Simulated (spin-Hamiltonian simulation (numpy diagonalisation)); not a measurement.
# Energy levels of Cr³⁺ in a magnetic field

Levels of a spin Hamiltonian for Cr³⁺ with the field along x. Spin S = 3/2; g = 1.9785; D = 15800 MHz; E = 1580 MHz.

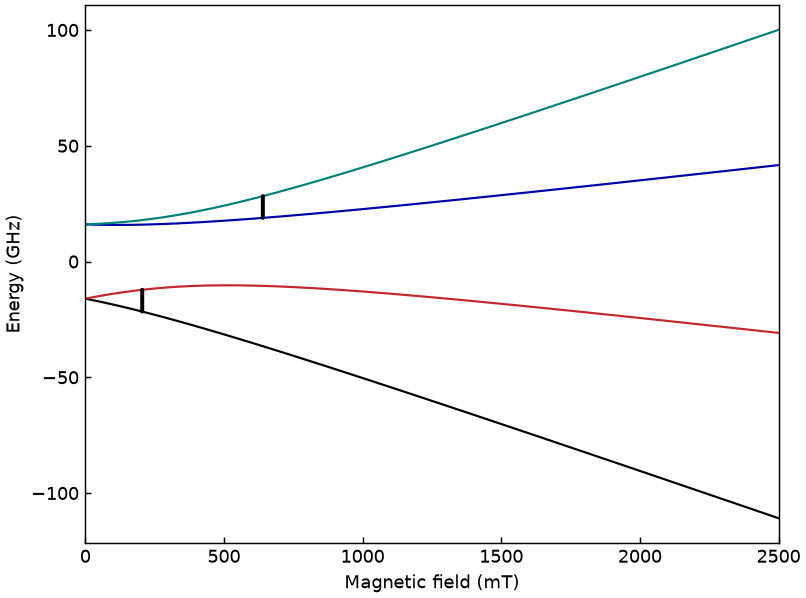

The diagram has 4 levels: 2S + 1 = 4 for the electron spin; the nucleus is left out. At zero field they fall into two groups, 32100 MHz apart. The splitting is the zero-field splitting of the electron spin. Short strokes mark the allowed transitions at 9.4 GHz: 205.2 mT and 640.3 mT. Levels 2 and 3, counted from below, come closest at 360 mT, where 27300 MHz still part them.

Values given without a source come from calculations.
